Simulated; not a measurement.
# CH2N2 (methanediimine): r2SCAN/STO-3G

What is the electronic atomisation energy of CH2N2 (methanediimine) at r2SCAN/STO-3G? 

The results are computed with an electronic-structure code.

49 further runs of the same task are left out: 1 that didn't finish, 48 set aside as unsound or not needed.

### Step 1. The structure to begin with

CH2N2 has 5 atoms, charge 0, and is taken as a singlet. As SMILES, `N=C=N`. Geometry: relaxed at PBE0-D4/def2-TZVP.

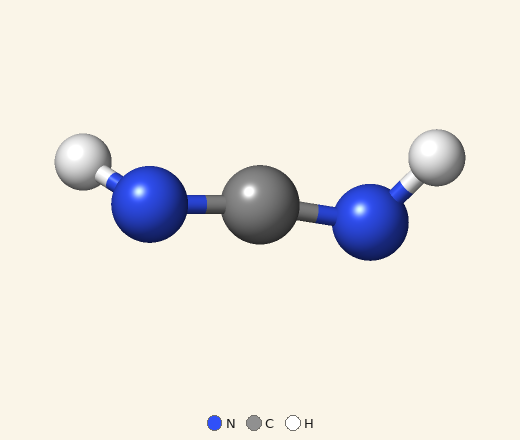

The structure, seen from a chosen angle (nitrogen blue, carbon grey, hydrogen white).

### Step 2. The energy at r2SCAN/STO-3G

in.yaml

```yaml
crystal:
  periodic: [false, false, false]
  atoms:
    - {symbol: "N", position_ang: [-1.223010, -0.197100, -0.034990]}
    - {symbol: C, position_ang: [-0.008090, -0.139620, -0.075660]}
    - {symbol: "N", position_ang: [1.197320, -0.245880, -0.204970]}
    - {symbol: H, position_ang: [-1.767940, 0.622550, -0.262140]}
    - {symbol: H, position_ang: [1.801730, -0.039940, 0.577760]}
basis:
  gaussian: {orbitals: STO-3G}
accuracy: high
hamiltonian: {xc: r2scan}
```

Command:

```sh
dft run in.yaml --threads 1 --pin off --max-ram 3480MiB --events-out events.jsonl --progress --plain --runs-dir runs
```

Log:

```text
Warning: RAYON_NUM_THREADS=1 ignored (pool sized by the plan → 1); use --threads N
Functional definition: r2SCAN
  name "r2SCAN"
  parameter k0 = 0.174
  parameter k1 = 0.065
  parameter a1 = 4.9479
  exchange = r2scan_x(k0 = k0, k1 = k1, a1 = a1)
  correlation = r2scan_c
299 factors; integrals over basis functions are off by at most 1.1e-8 eV
mean field evaluation 1: about -3991.2069 eV, gradient 2.6e1 eV
mean field evaluation 2: about -3987.6240 eV, gradient 4.5e1 eV
mean field evaluation 4: about -3993.1550 eV, gradient 1.6e-1 eV
mean field evaluation 8: about -3993.0828 eV, gradient 1.8e-1 eV
mean field evaluation 16: about -3993.0829 eV, gradient 1.0e-7 eV
mean field -3993.08288328 eV, -146.7430893516 hartree, gradient 1.2e-8 eV, S^2 0.000000; 0 other end points of the search recorded, 0 dependent functions left out
reference -3993.08288360 eV, -146.7430893635 hartree; 11, 11 occupied and 6, 6 virtual orbitals, 299 factors
Total energy: -3993.08288360 eV, -146.7430893635 hartree
```

Run time: 2.1 s. Hardware: 1 thread of Arm Neoverse V1, shared host; peak memory 0.12 GiB.

### Step 3. The C atom, same level

run.yaml

```yaml
crystal:
  periodic: [false, false, false]
  atoms:
    - symbol: C
      position_ang: [0.000000, 0.000000, 0.000000]
basis:
  gaussian:
    orbitals: STO-3G
total_charge: 0
magnetization:
  spin_polarized: true
  initial_magnetization: 2
hamiltonian:
  xc: r2scan
accuracy: high
```

Run the same way, it converges to -37.32969 Eh (log not shown).

### Step 4. The H atom, same level

in.yaml

```yaml
crystal:
  periodic: [false, false, false]
  atoms:
    - {symbol: H, position_ang: [0.000000, 0.000000, 0.000000]}
basis:
  gaussian: {orbitals: STO-3G}
magnetization: {spin_polarized: true, initial_magnetization: 1}
hamiltonian: {xc: r2scan}
accuracy: high
```

Run the same way, it converges to -0.46646 Eh (log not shown).

### Step 5. The N atom

molecule.yaml

```yaml
crystal:
  periodic: [false, false, false]
  atoms:
    - {symbol: N, position_ang: [0.000000, 0.000000, 0.000000]}
basis:
  gaussian:
    orbitals: STO-3G
total_charge: 0
magnetization:
  spin_polarized: true
  initial_magnetization: 3
hamiltonian:
  xc: r2scan
accuracy: high
```

Run the same way, it converges to -53.87650 Eh (log not shown).

### Step 6. Summary of results

At r2SCAN/STO-3G:

| quantity | value |
| --- | --- |
| molecule: total energy | -146.74309 Eh |
| C atom: total energy | -37.32969 Eh |
| C atom: ⟨S²⟩ | 2.000 |
| H atom: total energy | -0.46646 Eh |
| H atom: ⟨S²⟩ | 0.750 |
| N atom: total energy | -53.87650 Eh |
| N atom: ⟨S²⟩ | 3.750 |
| electronic atomisation energy | 19.796 eV |

In words: Taking the molecule apart into free atoms costs 19.80 eV (456 kcal/mol), before zero-point energy and without spin-orbit coupling. In a minimal basis such a difference can be off by several eV, whatever the method.
